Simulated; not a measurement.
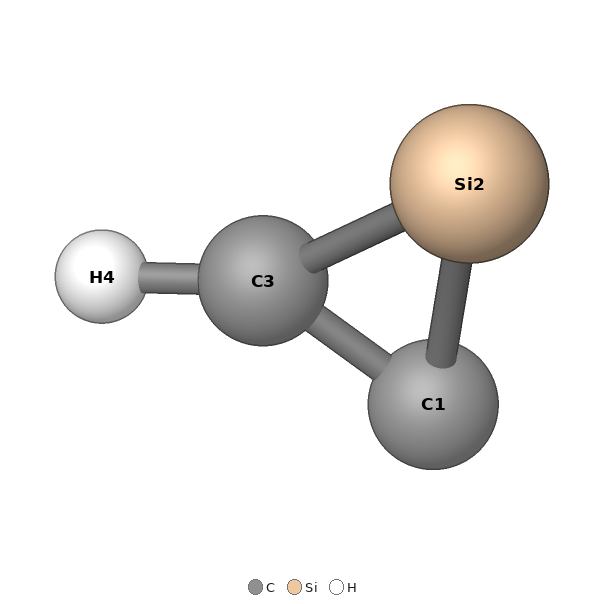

Numbered structure. Charge −1, singlet. The geometry was computed by an optimisation with PBE0-D4/def2-TZVPD. No frequency run is at hand to confirm it as a minimum.

Give the bond lengths.

```csv
bond,length (Å)
C1–Si2,1.916
C1–C3,1.360
Si2–C3,1.787
C3–H4,1.093
```

Cost: the PBE0-D4/def2-TZVPD relaxation behind this (4 atoms in its input) took 14 s on 2 threads of Intel Xeon Platinum 8259CL. The host was shared with other jobs. The program was a development build.
